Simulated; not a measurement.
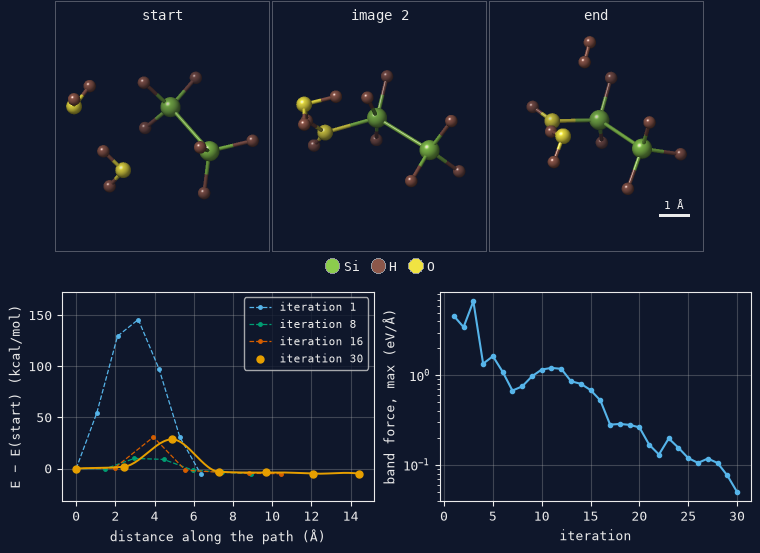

A search for the minimum-energy path of Si2H10O2 by the nudged elastic band. Images are numbered from 0 (start) to 6 (end). The plot follows the band through its iterations. A ball-and-stick model, seen at a tilt.

Computed with RKS PBE0-D4/def2-SVP. Run with 5 movable images; climbing image.

Judge this run.

The run is converged, with reservations. The band converged in 30 iterations. The largest component of the band force went from 4.6 to 0.05 eV/Å. The climbing image converged on the top of the path. The largest force component is 0.32 eV/Å at the start and 0.42 eV/Å at the end; unless such forces sit on atoms held in place, that end is no minimum, and the barrier measured from it can be far off. The first iteration put the highest image at 145.9 kcal/mol. The highest point, image 2, lies 28.6 kcal/mol above the start and 33.6 kcal/mol above the end; the end is at −5.0 kcal/mol relative to the start.

The run took 3.4 min on 8 threads of Arm Neoverse V1 (shared host).
